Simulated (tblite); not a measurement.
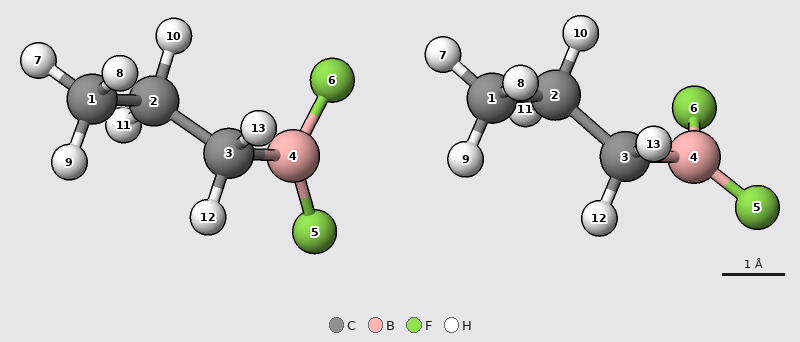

Two geometries of C$_{3}$H$_{7}$BF$_{2}$, drawn at one scale. One is the start of a relaxation, the other its converged end. Style: ball-and-stick. Shown at a tilt.

The calculation used GFN2-xTB geometry optimisation, gas phase in tblite 0.8.0. 

Q: Which geometry has the lower energy?

A: The right one is the relaxed one. After 98 geometry steps the energy has fallen by 62.0 kJ/mol. F5 moves most after the best rigid fit: 1.04 Å. By element the largest moves are F 1.04 Å, H 0.27 Å, C 0.11 Å, B 0.02 Å. Near-neighbour distances that change, for instance: B4–F6 1.452 → 1.318 Å, B4–F5 1.430 → 1.320 Å, C2–H10 1.127 → 1.091 Å, C1–H7 1.113 → 1.087 Å. Among the angles between lasting bonds that change: F5–B4–F6 119.7° → 113.5°, C3–B4–F6 119.2° → 124.1°, H12–C3–H13 108.4° → 105.0°. Groups turn about C3–B4 by about 60°. The run took 0.36 s on 1 thread of Arm Neoverse V1, on a shared host.
